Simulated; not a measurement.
# Residual resistivity of an alloy: Re(0001) with 2 layers of random Re-Pd, 2x2, part 2 of 2

How strongly does chemical disorder scatter in Re(0001) with 2 layers of random Re-Pd, 2x2?

unnamed code; plane-wave DFT, PBE, PAW files; ballistic transport by layer matching (Landauer), zero bias; PAW set soft_1.

So far. Step 2 (With 2 alloy layers): Over the solved energies the transmission per spin lies between 3.28 and 3.40, out of 5.24 channels of the lead on average (up to 5.38).

## 3. With 6 alloy layers

System of this step: Re(0001) with 6 layers of random Re-Pd, 2x2. The cell holds 64 atoms: 58 Re and 6 Pd. Its edges and angles: a = 5.522 Å, b = 5.522 Å, c = 35.666 Å, α = 90.0°, β = 90.0°, γ = 120.0°. It derives from Re. Regions: lead, 40 atoms (40 Re); scattering region, 24 atoms (18 Re and 6 Pd). The structure is stacked along c, and the current runs across the ab planes.

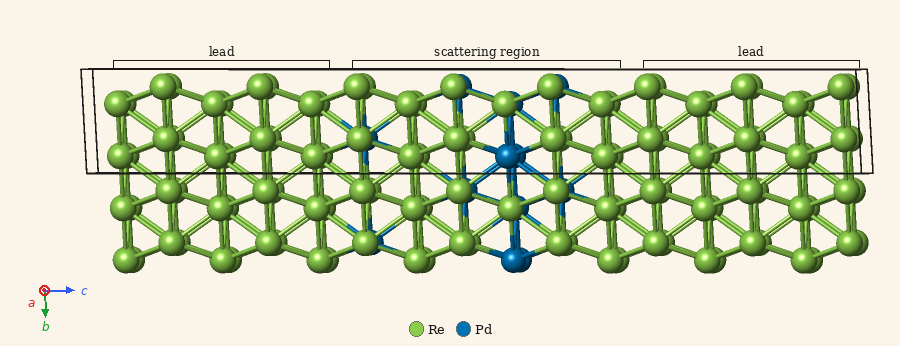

The cell of this step (rhenium green, palladium blue). 1×2×1 cells are drawn.

Input file input.yaml:

```yaml
crystal:
  lattice:
    - [5.5216, 0.0, 0.0]
    - [-2.7608, 4.7818458695, 0.0]
    - [0.0, 0.0, 35.6656]
  atoms:
    - { symbol: Re, position: [0.1666666667, 0.3333333333, 0.03125] }
    - { symbol: Re, position: [0.1666666667, 0.8333333333, 0.03125] }
    - { symbol: Re, position: [0.6666666667, 0.3333333333, 0.03125] }
    - { symbol: Re, position: [0.6666666667, 0.8333333333, 0.03125] }
    - { symbol: Re, position: [0.3333333333, 0.1666666667, 0.09375] }
    - { symbol: Re, position: [0.3333333333, 0.6666666667, 0.09375] }
    - { symbol: Re, position: [0.8333333333, 0.1666666667, 0.09375] }
    - { symbol: Re, position: [0.8333333333, 0.6666666667, 0.09375] }
    - { symbol: Re, position: [0.1666666667, 0.3333333333, 0.15625] }
    - { symbol: Re, position: [0.1666666667, 0.8333333333, 0.15625] }
    - { symbol: Re, position: [0.6666666667, 0.3333333333, 0.15625] }
    - { symbol: Re, position: [0.6666666667, 0.8333333333, 0.15625] }
    - { symbol: Re, position: [0.3333333333, 0.1666666667, 0.21875] }
    - { symbol: Re, position: [0.3333333333, 0.6666666667, 0.21875] }
    - { symbol: Re, position: [0.8333333333, 0.1666666667, 0.21875] }
    - { symbol: Re, position: [0.8333333333, 0.6666666667, 0.21875] }
    - { symbol: Re, position: [0.1666666667, 0.3333333333, 0.28125] }
    - { symbol: Re, position: [0.1666666667, 0.8333333333, 0.28125] }
    - { symbol: Re, position: [0.6666666667, 0.3333333333, 0.28125] }
    - { symbol: Re, position: [0.6666666667, 0.8333333333, 0.28125] }
    - { symbol: Re, position: [0.3333333333, 0.1666666667, 0.34375] }
    - { symbol: Pd, position: [0.3333333333, 0.6666666667, 0.34375] }
    - { symbol: Re, position: [0.8333333333, 0.1666666667, 0.34375] }
    - { symbol: Re, position: [0.8333333333, 0.6666666667, 0.34375] }
    - { symbol: Re, position: [0.1666666667, 0.3333333333, 0.40625] }
    - { symbol: Re, position: [0.1666666667, 0.8333333333, 0.40625] }
    - { symbol: Re, position: [0.6666666667, 0.3333333333, 0.40625] }
    - { symbol: Re, position: [0.6666666667, 0.8333333333, 0.40625] }
    - { symbol: Pd, position: [0.3333333333, 0.1666666667, 0.46875] }
    - { symbol: Re, position: [0.3333333333, 0.6666666667, 0.46875] }
    - { symbol: Re, position: [0.8333333333, 0.1666666667, 0.46875] }
    - { symbol: Re, position: [0.8333333333, 0.6666666667, 0.46875] }
    - { symbol: Pd, position: [0.1666666667, 0.3333333333, 0.53125] }
    - { symbol: Pd, position: [0.1666666667, 0.8333333333, 0.53125] }
    - { symbol: Re, position: [0.6666666667, 0.3333333333, 0.53125] }
    - { symbol: Pd, position: [0.6666666667, 0.8333333333, 0.53125] }
    - { symbol: Pd, position: [0.3333333333, 0.1666666667, 0.59375] }
    - { symbol: Re, position: [0.3333333333, 0.6666666667, 0.59375] }
    - { symbol: Re, position: [0.8333333333, 0.1666666667, 0.59375] }
    - { symbol: Re, position: [0.8333333333, 0.6666666667, 0.59375] }
    - { symbol: Re, position: [0.1666666667, 0.3333333333, 0.65625] }
    - { symbol: Re, position: [0.1666666667, 0.8333333333, 0.65625] }
    - { symbol: Re, position: [0.6666666667, 0.3333333333, 0.65625] }
    - { symbol: Re, position: [0.6666666667, 0.8333333333, 0.65625] }
    - { symbol: Re, position: [0.3333333333, 0.1666666667, 0.71875] }
    - { symbol: Re, position: [0.3333333333, 0.6666666667, 0.71875] }
    - { symbol: Re, position: [0.8333333333, 0.1666666667, 0.71875] }
    - { symbol: Re, position: [0.8333333333, 0.6666666667, 0.71875] }
    - { symbol: Re, position: [0.1666666667, 0.3333333333, 0.78125] }
    - { symbol: Re, position: [0.1666666667, 0.8333333333, 0.78125] }
    - { symbol: Re, position: [0.6666666667, 0.3333333333, 0.78125] }
    - { symbol: Re, position: [0.6666666667, 0.8333333333, 0.78125] }
    - { symbol: Re, position: [0.3333333333, 0.1666666667, 0.84375] }
    - { symbol: Re, position: [0.3333333333, 0.6666666667, 0.84375] }
    - { symbol: Re, position: [0.8333333333, 0.1666666667, 0.84375] }
    - { symbol: Re, position: [0.8333333333, 0.6666666667, 0.84375] }
    - { symbol: Re, position: [0.1666666667, 0.3333333333, 0.90625] }
    - { symbol: Re, position: [0.1666666667, 0.8333333333, 0.90625] }
    - { symbol: Re, position: [0.6666666667, 0.3333333333, 0.90625] }
    - { symbol: Re, position: [0.6666666667, 0.8333333333, 0.90625] }
    - { symbol: Re, position: [0.3333333333, 0.1666666667, 0.96875] }
    - { symbol: Re, position: [0.3333333333, 0.6666666667, 0.96875] }
    - { symbol: Re, position: [0.8333333333, 0.1666666667, 0.96875] }
    - { symbol: Re, position: [0.8333333333, 0.6666666667, 0.96875] }
kpoints:
  mp_grid: { grid: [5, 5, 1] }
hamiltonian:
  xc: pbe
  pseudopotentials: { kind: paw, paw: { folder: soft_1 } }
scf:
  occupations: { method: fermi_dirac, width: 0.1 }
output:
  transmission:
    leads: [[0, 8]]
    kmesh: [10, 10]
    e_range: [-0.05, 0.05]
    de: 0.05
  write_potential: true
  write_density: true
  volumetric_format: npy
```

Run with:

```bash
$ dft run input.yaml --threads 4 --pin off --max-ram 15360MiB --backend cpu --events-out ev --progress --plain --runs-dir out
```

Numbers of over 12 decimals in the logs are rounded to 6 here.

Output:

```text
[...]
Crystal: 64 atoms, lattice volume = 941.695 Å³
Basis set: ecut = 420 eV, 18377 PW (Γ)
Bands: 587, of which v1, the nominal top of the filled ones, is band 489 counted from 1 (488 counted from 0)
Symmetry: 2 space group operations
[...]
k-points: 9 of 25 (time reversal used)
[...]
SCF iter   1: F=—  HF=-672451.922509 eV  |F-HF|=—  |Δ(HF+E_count)|=         —  Δρ=3.23e-1  dr2=1.60e4  ethr=3.10e-3  ⟨swp⟩=5.0  Hψ=16600  notcnv=0
[...]
SCF iter  12: F=-672256.103700 eV  HF=-672256.103700 eV  |F-HF|=1.89e-8  |Δ(HF+E_count)|=   1.66e-8  Δρ=6.91e-7  dr2=1.99e-8  ethr=1.02e-11  ⟨swp⟩=9.6  Hψ=15104  notcnv=0
SCF 1 converged in 12 iterations: F = -672256.103700 eV  dr2 = 1.99e-8
[...]
transmission: 203 of 2015 steps passed
transmission: 404 of 2015 steps passed
[...]
transmission: 2015 of 2015 steps passed
SCF converged after 12 iterations
Free energy (F): -672256.103700 eV
[...]
Internal energy: -672254.360743 eV  (E = F + TS)
E sigma→0 (E₀):  -672255.232222 eV
Entropy (-TS):   -1.742957 eV (-27.234 meV/atom)
Fermi energy:    23.786450 eV
[...]
--- Band table (eV; the first three rows and the last of 9) ---
  k-point 0: bands = [... 485 lower, 24.4462, 24.4769, 24.5187, 24.5194, 24.5399, 24.5509, 24.5891, 24.6132, ... 94 higher]
  k-point 1: bands = [... 485 lower, 23.8728, 23.9020, 23.9278, 23.9410, 23.9630, 23.9688, 24.0308, 24.1057, ... 94 higher]
  k-point 2: bands = [... 485 lower, 23.4600, 23.5119, 23.5400, 23.5633, 23.5877, 23.6343, 23.6780, 23.7152, ... 94 higher]
  k-point 8: bands = [... 485 lower, 23.5858, 23.5947, 23.6406, 23.6633, 23.6745, 23.7326, 23.8129, 23.8612, ... 94 higher]
--- Transmission ---
  basis      : 235 plane waves across, 65 finite elements along
  points     : 31, standing for a mesh of 10 x 10
[...]
channels       : 5.380000e0 a spin
[...]
junction   : crystal 0 to crystal 0, -0.70 to 30.51 Å
    transmission   : 2.177175e0 a spin
[...]
```

The job ended after 12 min (4 threads of Intel Xeon Platinum 8259CL at 2.50GHz (Skylake/Cascade Lake), shared host; peak memory 9.5 GiB; 44 min of CPU time).

This step gave:

| Item | Value |
| --- | --- |
| free energy | -672256.1037 eV |
| energy at zero smearing | -672255.2322 eV |
| Fermi energy | 23.79 eV |
| transmission per spin nearest the Fermi level | 2.177 |
| step of the lead's potential | 7.3 meV |

Per spin. The transmission, zone mean by energy, zero at the Fermi level:

```
energy (eV)  transmission, zone mean
    -0.0500                     2.15
     0.0000                     2.18
     0.0500                     2.06
```

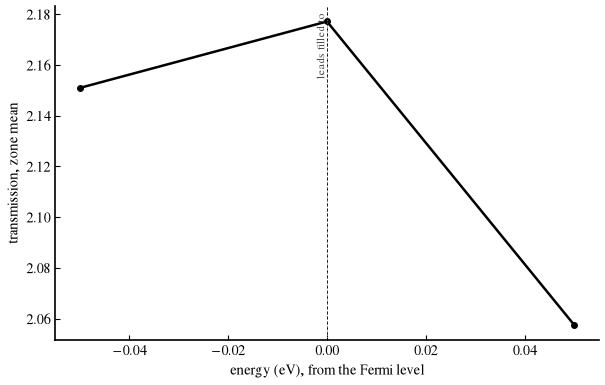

Transmission, zone mean against energy.

Over the solved energies the transmission per spin lies between 2.06 and 2.18, out of 5.25 channels of the lead on average (up to 5.38).

## 4. With 10 alloy layers

System of this step: Re(0001) with 10 layers of random Re-Pd, 2x2. The cell holds 80 atoms: 70 Re and 10 Pd. Cell: a = 5.522 Å, b = 5.522 Å, c = 44.582 Å, α = 90.0°, β = 90.0°, γ = 120.0°. It derives from Re. Regions: lead, 40 atoms (40 Re); scattering region, 40 atoms (30 Re and 10 Pd). The structure is stacked along c, and the current runs across the ab planes.

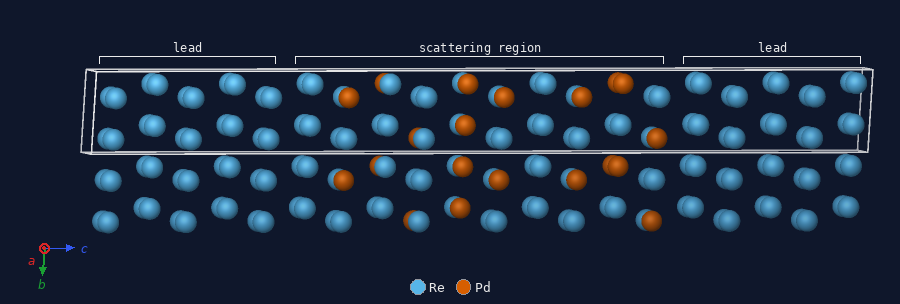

The cell of this step (rhenium blue, palladium orange). 1×2×1 cells are drawn.

Input file input.yaml:

```yaml
crystal:
  lattice:
    - [5.5216, 0.0, 0.0]
    - [-2.7608, 4.7818458695, 0.0]
    - [0.0, 0.0, 44.582]
  atoms:
    - { symbol: Re, position: [0.1666666667, 0.3333333333, 0.025] }
    - { symbol: Re, position: [0.1666666667, 0.8333333333, 0.025] }
    - { symbol: Re, position: [0.6666666667, 0.3333333333, 0.025] }
    - { symbol: Re, position: [0.6666666667, 0.8333333333, 0.025] }
    - { symbol: Re, position: [0.3333333333, 0.1666666667, 0.075] }
    - { symbol: Re, position: [0.3333333333, 0.6666666667, 0.075] }
    - { symbol: Re, position: [0.8333333333, 0.1666666667, 0.075] }
    - { symbol: Re, position: [0.8333333333, 0.6666666667, 0.075] }
    - { symbol: Re, position: [0.1666666667, 0.3333333333, 0.125] }
    - { symbol: Re, position: [0.1666666667, 0.8333333333, 0.125] }
    - { symbol: Re, position: [0.6666666667, 0.3333333333, 0.125] }
    - { symbol: Re, position: [0.6666666667, 0.8333333333, 0.125] }
    - { symbol: Re, position: [0.3333333333, 0.1666666667, 0.175] }
    - { symbol: Re, position: [0.3333333333, 0.6666666667, 0.175] }
    - { symbol: Re, position: [0.8333333333, 0.1666666667, 0.175] }
    - { symbol: Re, position: [0.8333333333, 0.6666666667, 0.175] }
    - { symbol: Re, position: [0.1666666667, 0.3333333333, 0.225] }
    - { symbol: Re, position: [0.1666666667, 0.8333333333, 0.225] }
    - { symbol: Re, position: [0.6666666667, 0.3333333333, 0.225] }
    - { symbol: Re, position: [0.6666666667, 0.8333333333, 0.225] }
    - { symbol: Re, position: [0.3333333333, 0.1666666667, 0.275] }
    - { symbol: Re, position: [0.3333333333, 0.6666666667, 0.275] }
    - { symbol: Re, position: [0.8333333333, 0.1666666667, 0.275] }
    - { symbol: Re, position: [0.8333333333, 0.6666666667, 0.275] }
    - { symbol: Re, position: [0.1666666667, 0.3333333333, 0.325] }
    - { symbol: Re, position: [0.1666666667, 0.8333333333, 0.325] }
    - { symbol: Pd, position: [0.6666666667, 0.3333333333, 0.325] }
    - { symbol: Re, position: [0.6666666667, 0.8333333333, 0.325] }
    - { symbol: Pd, position: [0.3333333333, 0.1666666667, 0.375] }
    - { symbol: Re, position: [0.3333333333, 0.6666666667, 0.375] }
    - { symbol: Re, position: [0.8333333333, 0.1666666667, 0.375] }
    - { symbol: Re, position: [0.8333333333, 0.6666666667, 0.375] }
    - { symbol: Re, position: [0.1666666667, 0.3333333333, 0.425] }
    - { symbol: Pd, position: [0.1666666667, 0.8333333333, 0.425] }
    - { symbol: Re, position: [0.6666666667, 0.3333333333, 0.425] }
    - { symbol: Re, position: [0.6666666667, 0.8333333333, 0.425] }
    - { symbol: Re, position: [0.3333333333, 0.1666666667, 0.475] }
    - { symbol: Re, position: [0.3333333333, 0.6666666667, 0.475] }
    - { symbol: Pd, position: [0.8333333333, 0.1666666667, 0.475] }
    - { symbol: Pd, position: [0.8333333333, 0.6666666667, 0.475] }
    - { symbol: Re, position: [0.1666666667, 0.3333333333, 0.525] }
    - { symbol: Re, position: [0.1666666667, 0.8333333333, 0.525] }
    - { symbol: Pd, position: [0.6666666667, 0.3333333333, 0.525] }
    - { symbol: Re, position: [0.6666666667, 0.8333333333, 0.525] }
    - { symbol: Re, position: [0.3333333333, 0.1666666667, 0.575] }
    - { symbol: Re, position: [0.3333333333, 0.6666666667, 0.575] }
    - { symbol: Re, position: [0.8333333333, 0.1666666667, 0.575] }
    - { symbol: Re, position: [0.8333333333, 0.6666666667, 0.575] }
    - { symbol: Re, position: [0.1666666667, 0.3333333333, 0.625] }
    - { symbol: Re, position: [0.1666666667, 0.8333333333, 0.625] }
    - { symbol: Pd, position: [0.6666666667, 0.3333333333, 0.625] }
    - { symbol: Re, position: [0.6666666667, 0.8333333333, 0.625] }
    - { symbol: Pd, position: [0.3333333333, 0.1666666667, 0.675] }
    - { symbol: Re, position: [0.3333333333, 0.6666666667, 0.675] }
    - { symbol: Pd, position: [0.8333333333, 0.1666666667, 0.675] }
    - { symbol: Re, position: [0.8333333333, 0.6666666667, 0.675] }
    - { symbol: Re, position: [0.1666666667, 0.3333333333, 0.725] }
    - { symbol: Re, position: [0.1666666667, 0.8333333333, 0.725] }
    - { symbol: Re, position: [0.6666666667, 0.3333333333, 0.725] }
    - { symbol: Pd, position: [0.6666666667, 0.8333333333, 0.725] }
    - { symbol: Re, position: [0.3333333333, 0.1666666667, 0.775] }
    - { symbol: Re, position: [0.3333333333, 0.6666666667, 0.775] }
    - { symbol: Re, position: [0.8333333333, 0.1666666667, 0.775] }
    - { symbol: Re, position: [0.8333333333, 0.6666666667, 0.775] }
    - { symbol: Re, position: [0.1666666667, 0.3333333333, 0.825] }
    - { symbol: Re, position: [0.1666666667, 0.8333333333, 0.825] }
    - { symbol: Re, position: [0.6666666667, 0.3333333333, 0.825] }
    - { symbol: Re, position: [0.6666666667, 0.8333333333, 0.825] }
    - { symbol: Re, position: [0.3333333333, 0.1666666667, 0.875] }
    - { symbol: Re, position: [0.3333333333, 0.6666666667, 0.875] }
    - { symbol: Re, position: [0.8333333333, 0.1666666667, 0.875] }
    - { symbol: Re, position: [0.8333333333, 0.6666666667, 0.875] }
    - { symbol: Re, position: [0.1666666667, 0.3333333333, 0.925] }
    - { symbol: Re, position: [0.1666666667, 0.8333333333, 0.925] }
    - { symbol: Re, position: [0.6666666667, 0.3333333333, 0.925] }
    - { symbol: Re, position: [0.6666666667, 0.8333333333, 0.925] }
    - { symbol: Re, position: [0.3333333333, 0.1666666667, 0.975] }
    - { symbol: Re, position: [0.3333333333, 0.6666666667, 0.975] }
    - { symbol: Re, position: [0.8333333333, 0.1666666667, 0.975] }
    - { symbol: Re, position: [0.8333333333, 0.6666666667, 0.975] }
kpoints:
  mp_grid: { grid: [5, 5, 1] }
hamiltonian:
  xc: pbe
  pseudopotentials: { kind: paw, paw: { folder: soft_1 } }
scf:
  occupations: { method: fermi_dirac, width: 0.1 }
output:
  transmission:
    leads: [[0, 8]]
    kmesh: [10, 10]
    e_range: [-0.05, 0.05]
    de: 0.05
  write_potential: true
  write_density: true
  volumetric_format: npy
```

Output:

```text
[...]
Crystal: 80 atoms, lattice volume = 1177.118 Å³
Basis set: ecut = 420 eV, 23015 PW (Γ)
Bands: 738, of which v1, the nominal top of the filled ones, is band 615 counted from 1 (614 counted from 0)
Symmetry: 1 space group operations
[...]
k-points: 13 of 25 (time reversal used)
[...]
SCF iter   1: F=—  HF=-830858.589149 eV  |F-HF|=—  |Δ(HF+E_count)|=         —  Δρ=3.59e-1  dr2=2.32e4  ethr=3.10e-3  ⟨swp⟩=5.0  Hψ=29305  notcnv=0
[...]
SCF iter  12: F=-830578.306991 eV  HF=-830578.306991 eV  |F-HF|=2.60e-8  |Δ(HF+E_count)|=   1.51e-8  Δρ=4.69e-7  dr2=2.76e-8  ethr=8.13e-12  ⟨swp⟩=8.4  Hψ=27967  notcnv=0
SCF 1 converged in 12 iterations: F = -830578.306991 eV  dr2 = 2.76e-8
[...]
transmission: 417 of 4160 steps passed
transmission: 832 of 4160 steps passed
[...]
transmission: 4160 of 4160 steps passed
SCF converged after 12 iterations
Free energy (F): -830578.306991 eV
[...]
Internal energy: -830576.178219 eV  (E = F + TS)
E sigma→0 (E₀):  -830577.242605 eV
Entropy (-TS):   -2.128772 eV (-26.610 meV/atom)
Fermi energy:    23.708105 eV
[...]
--- Band table (eV; the first three rows and the last of 13) ---
  k-point 0: bands = [... 611 lower, 24.2958, 24.3158, 24.3472, 24.3622, 24.3983, 24.4041, 24.4169, 24.4313, ... 119 higher]
  k-point 1: bands = [... 611 lower, 23.8171, 23.8403, 23.8498, 23.8833, 23.9082, 23.9513, 23.9768, 24.0188, ... 119 higher]
  k-point 2: bands = [... 611 lower, 23.3828, 23.4291, 23.4461, 23.4731, 23.5113, 23.5427, 23.5908, 23.6086, ... 119 higher]
  k-point 12: bands = [... 611 lower, 23.5022, 23.5223, 23.5449, 23.5633, 23.5844, 23.6507, 23.6919, 23.7302, ... 119 higher]
--- Transmission ---
  basis      : 235 plane waves across, 80 finite elements along
  points     : 52, standing for a mesh of 10 x 10
[...]
channels       : 5.380000e0 a spin
[...]
junction   : crystal 0 to crystal 0, 1.53 to 41.65 Å
    transmission   : 1.770036e0 a spin
[...]
```

Elapsed: 32 min, on 4 threads; peak memory 8.9 GiB.

This step gave:

```
free energy                                   : -830578.3070 eV
energy at zero smearing                       : -830577.2426 eV
Fermi energy                                  : 23.71 eV
transmission per spin nearest the Fermi level : 1.770
step of the lead's potential                  : 6.6 meV
```

Per spin. The transmission, zone mean by energy, zero at the Fermi level:

```
energy (eV)  transmission, zone mean
    -0.0500                     1.80
     0.0000                     1.77
     0.0500                     1.68
```

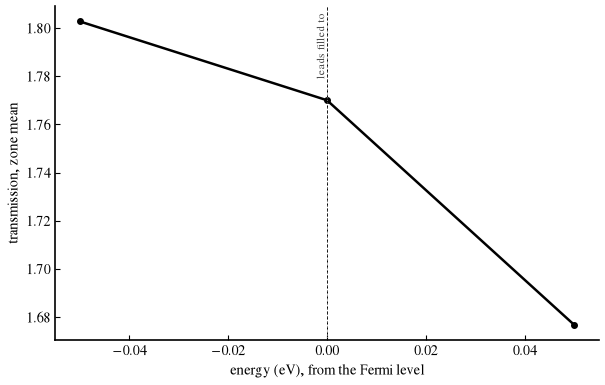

Transmission, zone mean against energy.

Over the solved energies the transmission per spin lies between 1.68 and 1.80, out of 5.26 channels of the lead on average (up to 5.38).

## 5. Resistance against length

This step: plane-wave DFT, PBE, PAW files; ballistic transport by layer matching (Landauer), zero bias; residual resistivity from the slope of the area resistance, atoms on the host's lattice; PAW set soft_1.

This step gave:

```
resistivity           : 52.33 µΩ cm
intercept             : 0.1725 fΩ m²
scatter about the fit : 0.05585 fΩ m²
```

Resistance, by row:

```
run  length (Å)      T  channels N  RA (fΩ m²)
 n2       4.458  3.352        5.24      0.3663
 n6       13.37  2.129       5.247      0.9514
n10       22.29   1.75        5.26         1.3
```

The area resistance by length of the alloy:

```
length of the alloy (Å)  area resistance (fΩ m²)
                   4.46                    0.366
                  13.37                    0.951
                  22.29                     1.30
```

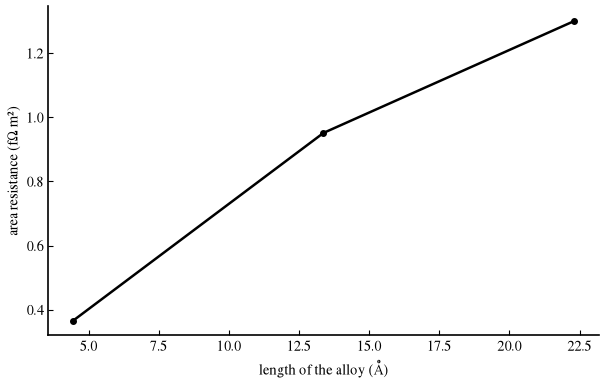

Area resistance against length of the alloy.

The area resistance goes from 0.37 to 1.3 fΩ m² between 4.5 and 22.3 Å, a slope of 52 µΩ cm.

By hand from the end points: (1.300 − 0.3663) fΩ m² / (22.29 − 4.46) Å = 52 µΩ cm, since 1 fΩ m² per Å is 1000 µΩ cm.

## 6. Outcome

- resistivity from the slope: 52.3 µΩ cm
- area resistance over 4.46 Å: 0.366 fΩ m²
- area resistance over 13.4 Å: 0.951 fΩ m²
- area resistance over 22.3 Å: 1.30 fΩ m²

In words: The slope gives 52 µΩ cm. The points scatter by 0.056 fΩ m² about the line, with one random draw a length in a 2x2 cell, so the slope is a rough value. Read with a model of isotropic scattering on a spherical Fermi surface and the lead's 1.5×10¹⁵ S/m², this slope means a mean free path near 9.5 Å; over these lengths the model's slope is within 3 % of its bulk resistivity. The draw over the shortest length came out nearly ordered, with 8 symmetry operations, so that point is a poor sample of a random alloy. The atoms sit on the host's lattice, so scattering by size misfit is left out. Spin-orbit coupling is left out, which matters for Re.

[Logs are printed without paths, hosts, clocks, repeated set-up lines and the standing remarks that a program may print on its own settings, such as how far it seeks lower states.]

[Hosts, paths, dates, database ids (printed as entryN), source tags and the programs' standing remarks are cut or masked in the printed files.]
